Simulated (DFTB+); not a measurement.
## Energy and gradient calculation of C₂H₁₀ClNSi₂

C₂H₁₀ClNSi₂, computed with GFN2-xTB, R-SCC, dispersion built in (DFTB+ 25.1).

The geometry: force field.

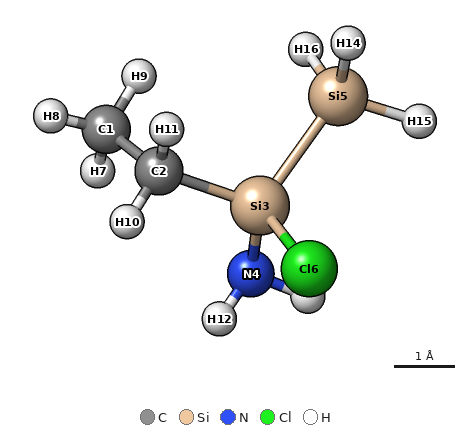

**Figure 1.** The structure as given in the input (ball-and-stick view, seen at a tilt; atoms are numbered from 1 in the order of the input).

Input file (dftb_in.hsd):
```
# GFN2-XTB energy and gradient
Geometry = GenFormat {
  <<< "start.gen"
}
Hamiltonian = xTB {
  Method = "GFN2-xTB"
  Charge = 0
  SCCTolerance = 0.0001
}
Analysis {
  PrintForces = Yes
}
Options {
  WriteResultsTag = Yes
}
ParserOptions {
  ParserVersion = 14
}
```

File start.gen:
```
16 C
C Si N Cl H
   1  1      0.287600     -1.880800     -0.938700
   2  1      1.106500     -0.705400     -0.422600
   3  2      0.191000      0.873100      0.058300
   4  3     -0.557000      1.523000     -1.269500
   5  2     -1.106200      0.455700      1.928900
   6  4      1.643400      2.297000      0.530800
   7  5     -0.289200     -1.529900     -1.840600
   8  5      0.902200     -2.677000     -1.226900
   9  5     -0.480500     -2.156000     -0.158900
  10  5      1.851800     -0.452300     -1.169100
  11  5      1.668900     -1.072400      0.460600
  12  5      0.049700      1.709900     -2.000300
  13  5     -1.058900      2.450700     -1.028900
  14  5     -0.297600     -0.004100      3.098400
  15  5     -1.815800      1.692700      2.361500
  16  5     -2.118700     -0.546700      1.661400
```

Run on 1 thread of Intel Xeon (Granite Rapids), 144 GiB of memory available, shared host.

Command:
```bash
dftb+ > run.log
```

What the program printed:
```
|  DFTB+ development version (commit: a23bfb2)

Reading input file 'dftb_in.hsd'
Parser version: 14

--------------------------------------------------------------------------------

Processed input in HSD format written to 'dftb_pin.hsd'

Starting initialization...
--------------------------------------------------------------------------------
OpenMP threads:              1
Chosen random seed:          957325353
Current stacksize:           unlimited
Mode:                        Static calculation
Self consistent charges:     Yes
SCC-tolerance:                 0.100000E-03
Max. scc iterations:                    100
Shell resolved Hubbard:      Yes
Spin polarisation:           No
Nr. of up electrons:            19.000000
Nr. of down electrons:          19.000000
Periodic boundaries:         No
Electronic solver:           Relatively robust
Mixer:                       Broyden mixer
Mixing parameter:                  0.200000
Nr. of chrg. vec. in memory:            100
Max. SCC-cycles:                        100
tblite library version:      0.3.0
-> parametrization:          GFN2-xTB
-> repulsion:                Yes
-> dispersion:               Yes
-> halogen bonding:          No
-> electrostatics:           Yes
   -> isotropic:             Yes
   -> anisotropic:           Yes
   -> third-order:           Yes
Electronic temperature:              0.950045E-03 H      0.258520E-01 eV
Initial charges:             Set automatically (system chrg:   0.000E+00)
Included shells:             C:  s, p
                            Si:  s, p, d
                             N:  s, p
                            Cl:  s, p, d
                             H:  s
Extra options:
                             Mulliken analysis
                             Force calculation
Force type                   original

--------------------------------------------------------------------------------

***  Geometry step: 0

 iSCC Total electronic   Diff electronic      SCC error
    1   -0.20283049E+02    0.00000000E+00    0.12002160E+01
    2   -0.20496525E+02   -0.20283049E+02    0.70439631E+00
    3   -0.20537686E+02   -0.21347627E+00    0.32645479E+00
    4   -0.20533191E+02   -0.41161277E-01    0.21874036E+00
    5   -0.20525059E+02    0.44956773E-02    0.20603353E+00
    6   -0.20530868E+02    0.81318950E-02    0.13322237E+00
    7   -0.20533083E+02   -0.58095962E-02    0.22289638E-01
    8   -0.20533354E+02   -0.22147809E-02    0.19405545E-01
    9   -0.20533269E+02   -0.27140970E-03    0.91756763E-02
   10   -0.20533624E+02    0.85595113E-04    0.50156975E-02
   11   -0.20533705E+02   -0.35500250E-03    0.27213106E-02
   12   -0.20533709E+02   -0.81060890E-04    0.21801776E-02
   13   -0.20533704E+02   -0.37086880E-05    0.11938080E-02
   14   -0.20533705E+02    0.42037237E-05    0.91505032E-03
   15   -0.20533702E+02   -0.29133789E-06    0.50599338E-03
   16   -0.20533702E+02    0.28126253E-05    0.20308906E-03
   17   -0.20533707E+02    0.15658516E-06    0.13381752E-03
   18   -0.20533708E+02   -0.49341073E-05    0.11449124E-03
   19   -0.20533707E+02   -0.11185903E-05    0.50225141E-04

Total Energy:                      -20.3384901640 H         -553.4385 eV
Extrapolated to 0K:                -20.3384901640 H         -553.4385 eV
Total Mermin free energy:          -20.3384901640 H         -553.4385 eV
Force related energy:              -20.3384901640 H         -553.4385 eV

--------------------------------------------------------------------------------
--------------------------------------------------------------------------------
SCC                                    +       0.01 ( 77.1%)       0.01 ( 78.9%)
--------------------------------------------------------------------------------
Missing                                +       0.00 ( 22.9%)       0.00 ( 21.1%)
Total                                  =       0.02 (100.0%)       0.02 (100.0%)
--------------------------------------------------------------------------------
```

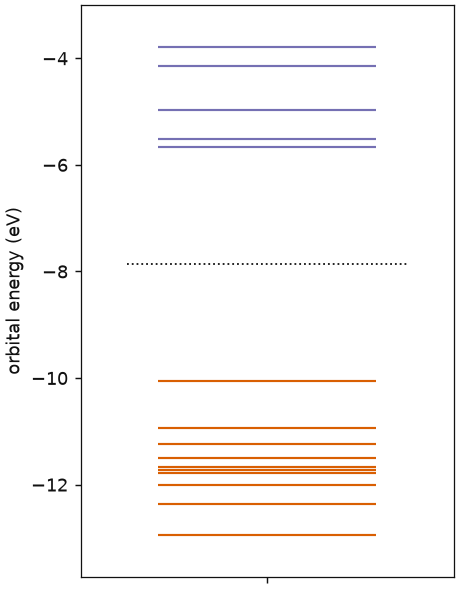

**Figure 2.** Orbital energies near the frontier; the dotted line parts filled from empty levels, and levels within 0.02 eV of each other stand side by side. Highest filled −10.05 eV, lowest empty −5.66 eV, 4.39 eV apart.

Summary:

| quantity | value |
| --- | --- |
| outcome | converged |
| total energy | −20.338490 hartree |
| basis functions | 49 |
| largest force | 4.286 eV/Å |
| HOMO | −10.05 eV |
| LUMO | −5.66 eV |
| dipole moment | 1.94 D |
| peak memory | 0.071 GiB |

Notes:

Settings chosen away from the usual ones: scf_conv.

Cost: the DFTB+ run behind this (16 atoms in its input) took 0.06 s of wall time on one thread of Intel Xeon 6975P-C (Granite Rapids). The machine was shared, so the time is rough.
